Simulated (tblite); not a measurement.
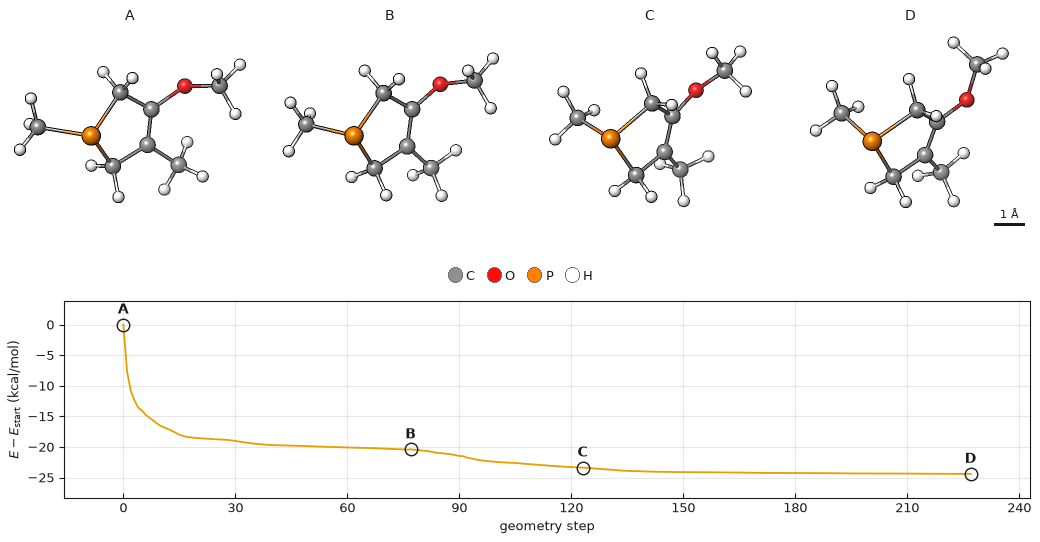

Frames of a relaxation of C7H13OP, marked on the history of the run. Style: ball-and-stick. Shown at a tilt.

These are results of tblite 0.8.0, GFN2-xTB geometry optimisation, gas phase, not measurements. 

**Describe the path.**

The largest move after the best rigid fit is that of an H atom, 2.14 Å. Largest moves by element: H 2.14 Å, C 1.16 Å, O 0.48 Å, P 0.35 Å. Among the contacts that change: C–O 1.441 → 1.374 Å, C–C 1.282 → 1.334 Å, C–C 1.453 → 1.502 Å, C–H 1.136 → 1.089 Å. Bond angles that change, for instance: C–P–C 113.0° → 97.2°, C–P–C 111.0° → 97.2°, H–C–H 115.0° → 109.1°. Among other motions, torsion angles change about C–O by about 95°, C–P by about 50°, C–P by about 50°. The energy falls by 24.4 kcal/mol in 227 geometry steps. From step 0 to 77: an H atom moves most (1.01 Å), energy −20.4 kcal/mol. From step 77 to 123: an H atom moves most (1.03 Å), energy −2.98 kcal/mol. From step 123 to 227: an H atom moves most (1.20 Å), energy −1.04 kcal/mol.
